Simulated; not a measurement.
CCl₂NSi: geometry relaxation

The run: geometry relaxation of CCl₂NSi, multiplicity 2, SMILES N#C[Si](Cl)Cl. Method and program: PBE0/def2-SVP, UKS.

The geometry comes from this level: PBE0-D4/def2-TZVP. Figures and captions count atoms from 1; the log counts them from 0 in places.

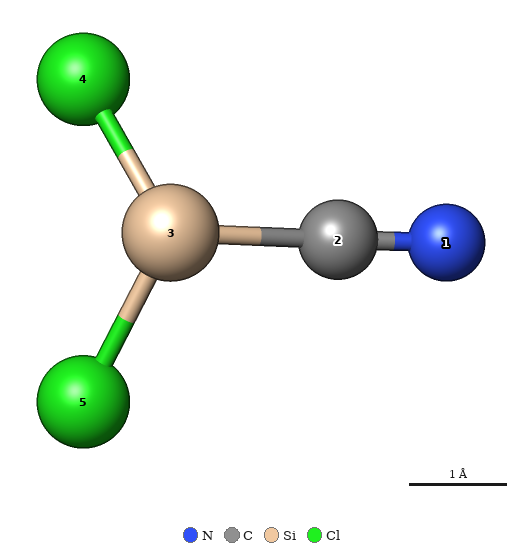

Fig. 1: The starting structure (ball-and-stick view, seen on its broad side; atoms are numbered from 1 in the order of the input).

**Results in brief**

| quantity | value |
| --- | --- |
| outcome | converged |
| total energy | −1301.805622 hartree |
| basis functions | 82 |
| largest force | 0.006 eV/Å |
| ⟨S²⟩ | 0.752 |
| SCF solution under orbital rotations | stable |
| dipole moment | 2.45 D |
| hardware | 1 thread of Arm Neoverse V2, 24 GiB of memory available, shared host |
| wall time | 40 s |
| peak memory | 0.23 GiB |

**Input**
```yaml
basis:
  gaussian: {orbitals: def2-SVP}
crystal:
  periodic: [false, false, false]
  atoms:
    - {symbol: N, position_ang: [1.201600, -1.321300, 1.493500]}
    - {symbol: C, position_ang: [0.679800, -0.711000, 0.665600]}
    - {symbol: Si, position_ang: [-0.019800, 0.182100, -0.779800]}
    - {symbol: Cl, position_ang: [-1.952900, -0.397300, -0.997900]}
    - {symbol: Cl, position_ang: [0.141100, 2.173800, -0.422800]}
magnetization: {spin_polarized: true, initial_magnetization: 1}
hamiltonian: {xc: {name: PBE0}}
relax: {}
```

Command:
```bash
dft run run.yaml --threads 1 --pin off --max-ram 3480MiB --events-out events.jsonl --progress --plain --runs-dir runs
```

**The program's output**
```
The last accepted step is kept in runs//last_step.txt (removed where the run ends without a failure and the disk answers)
Functional definition: PBE0
  name "PBE0"
  parameter a = 0.25
  parameter kappa = 0.804
  parameter beta = 0.06672455060314922
  exchange = (1 - a)*pbe_x(kappa = kappa, mu = beta*pi^2/3) + a*exact_x
  correlation = pbe_c(beta = beta)
846 factors; integrals over basis functions are off by at most 1.7e-4 eV
mean field evaluation 1: about -35418.9877 eV, gradient 2.9e1 eV
mean field evaluation 2: about -35382.7876 eV, gradient 7.7e1 eV
mean field evaluation 4: about -35423.6997 eV, gradient 5.8e0 eV
mean field evaluation 8: about -35423.9226 eV, gradient 7.9e-2 eV
mean field evaluation 16: about -35423.9227 eV, gradient 4.8e-4 eV
mean field -35423.92273895 eV, -1301.8051494591 hartree, gradient 4.0e-5 eV, S^2 0.752389; 0 other end points of the search recorded, 0 dependent functions left out
the calculation of the forces begins
reference -35423.92275921 eV, -1301.8051502036 hartree; 31, 30 occupied and 51, 52 virtual orbitals, 846 factors
relax step   1: F+E_penalty+E_count = -35423.92273895 eV  Δ(F+E_penalty+E_count) = +0.000e0 eV  max|allowed force component| = 7.452e-1 eV/Å  Δτ_max = 0.0000 Å  (35 SCF iters, accepted)
these checks for a lower state are left out or cut short: starts, cluster_reference, orbital_swaps, neighbouring_geometries, increment
846 factors; integrals over basis functions are off by at most 1.7e-4 eV
mean field -35423.93504733 eV, -1301.8056017839 hartree, gradient 1.7e-5 eV, S^2 0.752475; 0 other end points of the search recorded, 0 dependent functions left out
the calculation of the forces begins
reference -35423.93506757 eV, -1301.8056025278 hartree; 31, 30 occupied and 51, 52 virtual orbitals, 846 factors
relax step   2: F+E_penalty+E_count = -35423.93504733 eV  Δ(F+E_penalty+E_count) = -1.231e-2 eV  max|allowed force component| = 1.368e-1 eV/Å  Δτ_max = 0.0194 Å  (37 SCF iters, accepted)
these checks for a lower state are left out or cut short: starts, cluster_reference, orbital_swaps, neighbouring_geometries, increment
846 factors; integrals over basis functions are off by at most 1.7e-4 eV
mean field evaluation 32: about -35423.9355 eV, gradient 5.5e-4 eV
mean field -35423.93547202 eV, -1301.8056173909 hartree, gradient 2.2e-5 eV, S^2 0.752443; 0 other end points of the search recorded, 0 dependent functions left out
the calculation of the forces begins
reference -35423.93549227 eV, -1301.8056181352 hartree; 31, 30 occupied and 51, 52 virtual orbitals, 846 factors
relax step   3: F+E_penalty+E_count = -35423.93547202 eV  Δ(F+E_penalty+E_count) = -4.247e-4 eV  max|allowed force component| = 3.649e-2 eV/Å  Δτ_max = 0.0046 Å  (33 SCF iters, accepted)
these checks for a lower state are left out or cut short: starts, cluster_reference, orbital_swaps, neighbouring_geometries, increment
846 factors; integrals over basis functions are off by at most 1.7e-4 eV
mean field -35423.93554661 eV, -1301.8056201319 hartree, gradient 1.2e-5 eV, S^2 0.752431; 0 other end points of the search recorded, 0 dependent functions left out
the calculation of the forces begins
reference -35423.93556686 eV, -1301.8056208763 hartree; 31, 30 occupied and 51, 52 virtual orbitals, 846 factors
relax step   4: F+E_penalty+E_count = -35423.93554661 eV  Δ(F+E_penalty+E_count) = -7.459e-5 eV  max|allowed force component| = 1.598e-2 eV/Å  Δτ_max = 0.0020 Å  (33 SCF iters, accepted)
these checks for a lower state are left out or cut short: starts, cluster_reference, orbital_swaps, neighbouring_geometries, increment
846 factors; integrals over basis functions are off by at most 1.7e-4 eV
mean field -35423.93555887 eV, -1301.8056205824 hartree, gradient 3.9e-5 eV, S^2 0.752428; 0 other end points of the search recorded, 0 dependent functions left out
the calculation of the forces begins
reference -35423.93557912 eV, -1301.8056213269 hartree; 31, 30 occupied and 51, 52 virtual orbitals, 846 factors
relax step   5: F+E_penalty+E_count = -35423.93555887 eV  Δ(F+E_penalty+E_count) = -1.226e-5 eV  max|allowed force component| = 1.240e-2 eV/Å  Δτ_max = 0.0007 Å  (28 SCF iters, accepted)
these checks for a lower state are left out or cut short: starts, cluster_reference, orbital_swaps, neighbouring_geometries, increment
846 factors; integrals over basis functions are off by at most 1.7e-4 eV
mean field -35423.93558915 eV, -1301.8056216952 hartree, gradient 1.8e-5 eV, S^2 0.752415; 0 other end points of the search recorded, 0 dependent functions left out
the calculation of the forces begins
reference -35423.93560941 eV, -1301.8056224398 hartree; 31, 30 occupied and 51, 52 virtual orbitals, 846 factors
relax step   6: F+E_penalty+E_count = -35423.93558915 eV  Δ(F+E_penalty+E_count) = -3.028e-5 eV  max|allowed force component| = 4.047e-3 eV/Å  Δτ_max = 0.0032 Å  (32 SCF iters, accepted)
846 factors; integrals over basis functions are off by at most 1.7e-4 eV
mean field evaluation 64: about -35423.9356 eV, gradient 9.7e-3 eV
```

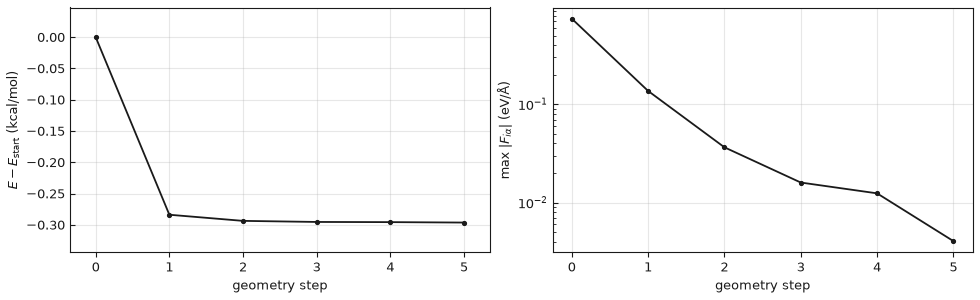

Fig. 2: Progress of the relaxation, step by step (the first geometry is step 0 here and step 1 in the log).

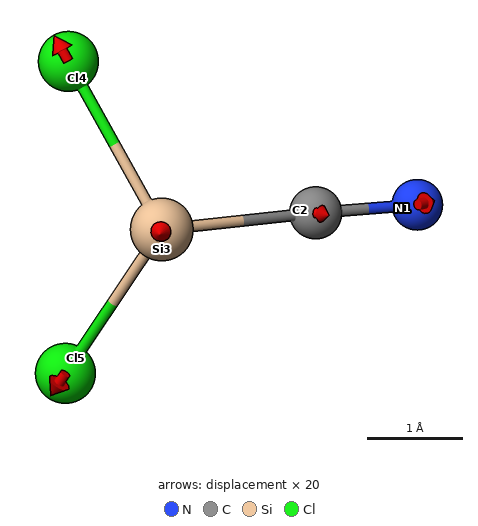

Fig. 3: The starting structure with the displacements as red arrows, magnified 20 times (ball-and-stick view, seen at a tilt). The two geometries are laid on each other by the best rigid fit. Over 5 geometry steps the energy falls by 0.30 kcal/mol. The largest force component goes from 0.75 to 0.004 eV/Å. The largest moves after the best rigid fit, 0.016 Å, are those of Cl4 and Cl5. By element the largest moves are Cl 0.016 Å, N 0.014 Å, Si 0.013 Å, C 0.009 Å. Distances before and after: Si3–Cl4 2.030 → 2.049 Å, C2–Si3 1.837 → 1.848 Å, N1–C2 1.153 → 1.161 Å. (Atoms are counted from 1 in the order of the input.)

```
mean field -35423.93558915 eV, -1301.8056216952 hartree, gradient 1.8e-5 eV, S^2 0.752415; 1 other end points of the search recorded, 0 dependent functions left out
the calculation of the forces begins
reference -35423.93560941 eV, -1301.8056224398 hartree; 31, 30 occupied and 51, 52 virtual orbitals, 846 factors
Total energy: -35423.93560941 eV, -1301.8056224398 hartree
Atom 0 at     1.203466    -1.325718     1.506796 Å, force    -0.003181     0.003488    -0.004047 eV/Å
Atom 1 at     0.687160    -0.716583     0.663555 Å, force     0.002755    -0.002619     0.001734 eV/Å
Atom 2 at    -0.015130     0.180939    -0.791685 Å, force     0.000020    -0.000650     0.002806 eV/Å
Atom 3 at    -1.968268    -0.402020    -0.999915 Å, force     0.000342     0.000060    -0.000208 eV/Å
Atom 4 at     0.142572     2.189681    -0.420152 Å, force     0.000064    -0.000279    -0.000284 eV/Å
Dipole moment:    -0.125864     0.203125    -0.449781 e Å
```

**Trajectory as extended XYZ (Å, eV, eV/Å), 6 frames, from step=1 to step=6**
```
5
Properties=species:S:1:pos:R:3:forces:R:3 step=1 energy=-35423.92274
N     1.2016   -1.3213    1.4935    0.4554  -0.5376   0.7452
C     0.6798   -0.7110    0.6656   -0.3652   0.4252  -0.5713
Si   -0.0198    0.1821   -0.7798    0.2617  -0.1669  -0.2050
Cl   -1.9529   -0.3973   -0.9979   -0.3805  -0.1114  -0.0406
Cl    0.1411    2.1738   -0.4228    0.0286   0.3907   0.0717
5
Properties=species:S:1:pos:R:3:forces:R:3 step=2 energy=-35423.93505
N     1.2072   -1.3281    1.5035   -0.0493   0.0549  -0.0655
C     0.6839   -0.7146    0.6666    0.0790  -0.0951   0.1368
Si   -0.0155    0.1799   -0.7854   -0.0730   0.0781  -0.0832
Cl   -1.9703   -0.4037   -1.0035    0.0528   0.0193   0.0145
Cl    0.1445    2.1929   -0.4227   -0.0095  -0.0572  -0.0026
5
Properties=species:S:1:pos:R:3:forces:R:3 step=3 energy=-35423.93547
N     1.2058   -1.3271    1.5044   -0.0141   0.0127  -0.0051
C     0.6844   -0.7149    0.6663    0.0357  -0.0365   0.0327
Si   -0.0140    0.1796   -0.7896   -0.0324   0.0317  -0.0235
Cl   -1.9680   -0.4007   -1.0009    0.0064  -0.0027  -0.0018
Cl    0.1416    2.1895   -0.4215    0.0044  -0.0052  -0.0024
5
Properties=species:S:1:pos:R:3:forces:R:3 step=4 energy=-35423.93555
N     1.2062   -1.3276    1.5050   -0.0018  -0.0011   0.0116
C     0.6852   -0.7157    0.6668    0.0035   0.0006  -0.0160
Si   -0.0155    0.1808   -0.7897    0.0003  -0.0006   0.0019
Cl   -1.9683   -0.4014   -1.0016   -0.0022  -0.0009   0.0009
Cl    0.1423    2.1901   -0.4219    0.0002   0.0020   0.0016
5
Properties=species:S:1:pos:R:3:forces:R:3 step=5 energy=-35423.93556
N     1.2057   -1.3272    1.5053   -0.0036   0.0015   0.0067
C     0.6855   -0.7158    0.6662    0.0048  -0.0012  -0.0124
Si   -0.0154    0.1809   -0.7902    0.0002  -0.0012   0.0045
Cl   -1.9683   -0.4015   -1.0012   -0.0015  -0.0006   0.0004
Cl    0.1424    2.1900   -0.4215    0.0002   0.0014   0.0008
5
Properties=species:S:1:pos:R:3:forces:R:3 step=6 energy=-35423.93559
N     1.2035   -1.3257    1.5068   -0.0032   0.0035  -0.0040
C     0.6872   -0.7166    0.6636    0.0028  -0.0026   0.0017
Si   -0.0151    0.1809   -0.7917    0.0000  -0.0006   0.0028
Cl   -1.9683   -0.4020   -0.9999    0.0003   0.0001  -0.0002
Cl    0.1426    2.1897   -0.4202    0.0001  -0.0003  -0.0003
```
